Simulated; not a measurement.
# CO on Ir(111), fcc start, 2x2 cell: work function, bands and core levels, part 4 of 4

Wanted: core-level shifts and unfolded surface bands for CO on Ir(111), fcc start, 2x2 cell.

DFT, PBE, plane-wave PAW, scalar-relativistic; PAW set soft_1 (the session's first sound run).

So far, work function, upper face (eV): step 2 (the clean face, PBE) 5.48; step 3 (relaxation, PBE) 6.38; step 4 (layer-resolved bands, DOS and potential, PBE) 6.40; step 5 (with spin–orbit coupling, PBE spin-orbit) 6.38.

### 6. Other settings: scf.lower_state_search = "off" and hamiltonian.hubbard

This step: DFT, PBE, plane-wave PAW, scalar-relativistic; changed: scf.lower_state_search = "off", hamiltonian.hubbard = {"sites": [{"species": "Ir", "l": "d", "u_eff": 3.0}], "double_counting": "fll"}.

Some settings are changed to see whether the read-outs move.

File input.yaml:

```yaml
crystal:
  lattice:
    - [5.4730064864, 0.0, 0.0]
    - [2.7365032432, 4.7397626523, 0.0]
    - [0.0, 0.0, 24.0130366253]
  atoms:
    - { symbol: O, position: [0.2574678105, 0.2574568319, 0.7040143788] }
    - { symbol: C, position: [0.2533206142, 0.253311327, 0.6549333084] }
    - { symbol: Ir, position: [-0.0056368248, -0.0055912398, 0.5872091068] }
    - { symbol: Ir, position: [0.4997877517, -0.005641686, 0.5921660271] }
    - { symbol: Ir, position: [-0.00570714, 0.4998316315, 0.5921684146] }
    - { symbol: Ir, position: [0.5029996917, 0.5030639516, 0.5882420263] }
    - { symbol: Ir, position: [0.833365542, 0.3328936892, 0.4967550146] }
    - { symbol: Ir, position: [0.3331809997, 0.3332311379, 0.4973100333] }
    - { symbol: Ir, position: [0.8346890784, 0.8347572645, 0.4963002627] }
    - { symbol: Ir, position: [0.3328309508, 0.833413741, 0.496753283] }
    - { symbol: Ir, position: [0.166666667, 0.166666667, 0.405377533] }
    - { symbol: Ir, position: [0.666666667, 0.166666667, 0.405377533] }
    - { symbol: Ir, position: [0.166666667, 0.666666667, 0.405377533] }
    - { symbol: Ir, position: [0.666666667, 0.666666667, 0.405377533] }
    - { symbol: Ir, position: [0.0, 0.0, 0.312330344] }
    - { symbol: Ir, position: [0.5, 0.0, 0.312330344] }
    - { symbol: Ir, position: [0.0, 0.5, 0.312330344] }
    - { symbol: Ir, position: [0.5, 0.5, 0.312330344] }
kpoints:
  mp_grid: { grid: [12, 12, 1] }
scf:
  occupations: { method: fermi_dirac, width: 0.05 }
  n_extra_bands: 18
  lower_state_search: "off"
hamiltonian:
  xc: pbe
  pseudopotentials: { kind: paw, paw: { folder: soft_1 } }
  hubbard:
    sites: [{ species: Ir, l: d, u_eff: 3.0 }]
    double_counting: fll
    projectors: ortho-atomic
output:
  forces: true
  write_potential: true
  volumetric_format: []
  dos:
    projected:
      site_lists:
        adsorbate: [0, 1]
        layer_1: [2, 3, 4, 5]
        layer_2: [6, 7, 8, 9]
        layer_3: [10, 11, 12, 13]
        other_layers: [14, 15, 16, 17]
    de: 0.05
    e_range: [-30, 12]
    method: { smearing: { sigma: 0.15, scheme: gaussian } }
efield:
  axis: 3
  dipole_correction: true
```

Command:

```sh
$ dft run input.yaml --threads 8 --pin off --max-ram 40960MiB --backend cuda --events-out ev --progress --plain --runs-dir out
```

Numbers of over 12 decimals in the logs are rounded to 6 here.

The log of the run:

```text
[...]
Crystal: 18 atoms, lattice volume = 622.916 Å³
Basis set: ecut = 420 eV, 12075 PW (Γ), exchange–correlation on 80×80×324 points (8 copies of the dense FFT grid, shifted against one another)
Bands: 159, of which v1, the nominal top of the filled ones, is band 141 counted from 1 (140 counted from 0)
Symmetry: 1 space group operations
[...]
k-points: 74 of 144 (time reversal used)
[...]
SCF iter   1: F=—  HF=-191760.293493 eV  |F-HF|=—  |Δ(HF+E_count)|=         —  Δρ=3.71e-2  dr2=9.55e0  ethr=3.10e-3  p=-0.000 e·Å  D=-3.69e-8 V/Å  ΔV_dip=0.00 eV  dr2_dipole=9.79e-1  V_vac-E_F(+/−)=7.13/7.13 eV  ⟨swp⟩=7.9  Hψ=52265  notcnv=0  defer=13
[...]
SCF iter   6: F=—  HF=-191760.683546 eV  |F-HF|=—  |Δ(HF+E_count)|=   2.38e-3  Δρ=1.92e-3  dr2=2.83e-2  ethr=4.16e-5  p=-0.126 e·Å  D=-3.65e-2 V/Å  ΔV_dip=0.88 eV  dr2_dipole=7.37e-5  V_vac-E_F(+/−)=6.56/5.69 eV  ⟨swp⟩=2.1  Hψ=18065  notcnv=0  defer=81
[...]
SCF 1 converged in 15 iterations: F = -191760.677481 eV  dr2 = 8.24e-8
[...]
SCF converged after 15 iterations
[...]
Occupation matrices written to <dir>
```

The job ended after 7.7 s (1 × NVIDIA GB200 with 8 threads of Arm Neoverse V2, shared host; peak memory 5.9 GiB; 35 s of CPU time).

This step gave:

* free energy: -191760.6775 eV
* energy at zero smearing: -191760.6068 eV
* smearing term TS: 0.1414 eV
* Fermi energy: 5.509 eV
* share of occupied states in no projected shell: 0.0176 of the occupied states in the window
* DOS at the Fermi level: 17.43 states/eV/cell
* work function, upper face: 6.549 eV
* work function, lower face: 5.682 eV

The DOS has structure finer than the step of the table below, so its rows give means over 2 eV, whole bins alone (the curve runs from -24.2 to 2.27 eV). Peaks (eV: height): total -6.1: 23.3, -3.4: 31.2, -2.1: 25.9, 0.7: 22.1; Ir 5d -3.4: 28.8, -2.1: 23.8, -0.9: 19.5, 0.7: 20.8; Ir 6s -10.1: 0.710, -7.1: 4.15, -2.8: 1.78, 1.8: 1.35; O 2p -22.3: 0.552, -6.5: 1.96, -6.1: 1.74, -1.2: 0.458; Ir 6p* -3.0: 0.699, -2.0: 0.669, -1.2: 0.569, 2.0: 0.679.

* holds the states left over by the projection beside any projected weight of its own. Table of DOS by E, zero at the Fermi level; means over each step; 7 of 8 lines; values in states/eV/cell:

```
E (eV)  total    Ir 5d    Ir 6s    O 2p  Ir 6p*    C 2p    C 2s
   -22  1.000  0.00337  0.00640  0.0796  1.2e-4   0.150   0.170
   -20      0        0        0       0       0       0       0
   -18      0        0        0       0       0       0       0
   -16      0        0        0       0       0       0       0
   -14      0        0        0       0       0       0       0
   -12      0        0        0       0       0       0       0
   -10   1.21    0.184    0.374  0.0795  0.0136   0.174   0.315
    -8   4.26     2.12     1.89   0.106  0.0550  0.0373  0.0181
    -6   18.9     14.2     2.24    1.22   0.292   0.829  0.0231
    -4   22.0     20.0     1.05   0.335   0.474  0.0826  0.0280
    -2   20.6     18.5     1.13   0.318   0.573  0.0377  0.0264
     0   18.8     17.2    0.886   0.162   0.447  0.0791  0.0282
```

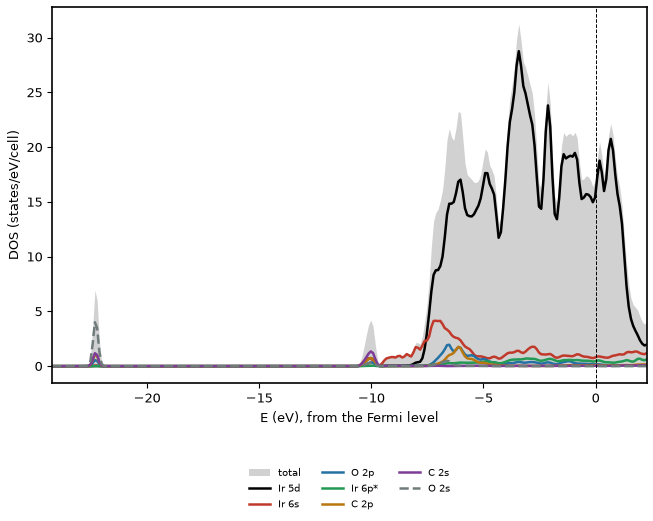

DOS against E.

Maxima picked by a test of local sharpness, so broad peaks and shoulders can be missing; peaks within 0.45 eV of a curve's cut are left out. Valence peaks, by row:

```
photon energy (eV)  binding energy (eV)  height (% of the maximum within 13 eV)  main shell  its share (%)
              21.2                  6.1                                   80.22       Ir 5d          69.63
              21.2                  4.9                                   68.91       Ir 5d          88.38
              21.2                  3.4                                     100       Ir 5d          96.01
              21.2                  2.1                                   80.22       Ir 5d          95.73
              21.2                  1.2                                   75.23       Ir 5d          93.86
                60                 22.3                                   11.37        O 2s           58.4
                60                10.05                                   13.35        C 2s          34.73
                60                 6.15                                    79.1       Ir 5d          66.93
                60                 4.95                                   68.96       Ir 5d          85.35
                60                  3.4                                     100       Ir 5d          94.59
                60                  2.1                                   81.12       Ir 5d          94.26
                60                  1.2                                   76.22       Ir 5d          92.01
               150                 22.3                                   58.03        O 2s          78.37
               150                10.05                                   37.19        C 2s          51.86
               150                  6.5                                     100        O 2p          40.84
               150                  3.4                                   81.98       Ir 5d          84.58
               150                 2.15                                   66.48       Ir 5d          83.65
               150                  1.2                                   64.55       Ir 5d          79.14
              1487                  6.1                                   59.99       Ir 5d          96.64
              1487                 4.85                                   63.94       Ir 5d          98.75
              1487                  3.4                                     100       Ir 5d          98.92
              1487                  2.1                                    79.9       Ir 5d          98.87
              1487                  1.1                                    73.7       Ir 5d           98.9
              5950                  6.1                                   61.41       Ir 5d          93.17
              5950                 4.85                                   63.99       Ir 5d          97.31
              5950                  3.4                                     100       Ir 5d          97.45
              5950                  2.1                                   79.95       Ir 5d          97.32
              5950                  1.1                                   73.83       Ir 5d          97.44
```

Spectra as before, but with a recipe of its own (widths, and in some runs the light), which changes peak heights and what is resolved: Gaussian 0.2 eV, Lorentzian 0.1 eV plus 0.03 times the binding energy, linear light, analyser at 0°, emission 30° from the normal, Fermi edge at 300 K; some photon energies differ too.

Side by side:

```
                               quantity  this run  base run  difference
         work function, upper face (eV)    6.5492    6.3957       0.154
         work function, lower face (eV)     5.682    5.4959       0.186
DOS at the Fermi level (states/eV/cell)    17.433    19.341       -1.91
```

The two runs differ clearly in the work function, lower face: 5.68 eV against 5.50 eV.

The work function move by 0.19 eV at most against the base run.

### 7. What came out

```json
{"work function": "6.40 eV (other face 5.50 eV)", "change from the clean face": "+0.91 eV", "Ir 5d centre of the filled part above −10 eV, from the plotted curve, layer 3": "-3.86 eV", "Ir 5d centre of the filled part above −10 eV, from the plotted curve, layer 1": "-3.14 eV"}
```

**Reading.** The Fermi level of CO on Ir(111), fcc start, 2x2 cell lies 6.40 eV (other face 5.50 eV) below the vacuum, a change of +0.91 eV from the clean face. Only the strongest levels a point were stored, too few to count surface states. The group slid 0.8 Å sideways from its starting site. After relaxation C2 stands 1.56 Å above the top layer, bonded to 2 Ir atoms at 2.05 Å. The bare lower face differs from the lower face of the clean 1×1 slab by 0.01 eV, a measure of the error from mesh and slab. A full set of core levels wasn't obtained in this session. At 21.2 eV the valence spectrum has its highest listed peaks within 9.25 eV at 1.2 eV (Ir 5d), 2.0 eV (Ir 5d), 3.3 eV (Ir 5d) and 6.3 eV (mixed, Ir 5d leading). At 1486.7 eV the valence spectrum has its highest listed peaks within 13 eV at 0.8 eV (Ir 5d), 1.1 eV (Ir 5d), 2.0 eV (Ir 5d), 3.4 eV (Ir 5d) and 4.8 eV (Ir 5d). The shell named is the one with most of the intensity, cross sections included, not always the one with most states there. With spin-orbit coupling on, the work function stays within 0.02 eV. The run has no spin polarisation and ends without a clear gap; magnetic or distorted states weren't searched for. The slab's own atoms span 6.7 Å, so bulk bands appear as a few quantum-well levels, and states of the two faces can mix.

[Logs are printed without paths, hosts, clocks, repeated set-up lines and the standing remarks that a program may print on its own settings, such as how far it seeks lower states.]

[Hosts, paths, dates, database ids (printed as entryN), source tags and the programs' standing remarks are cut or masked in the printed files.]

[Maps of the electrostatic potential energy from the program leave out the sawtooth potential of an applied field or a dipole correction, so their vacuum need not be flat; work functions include it.]
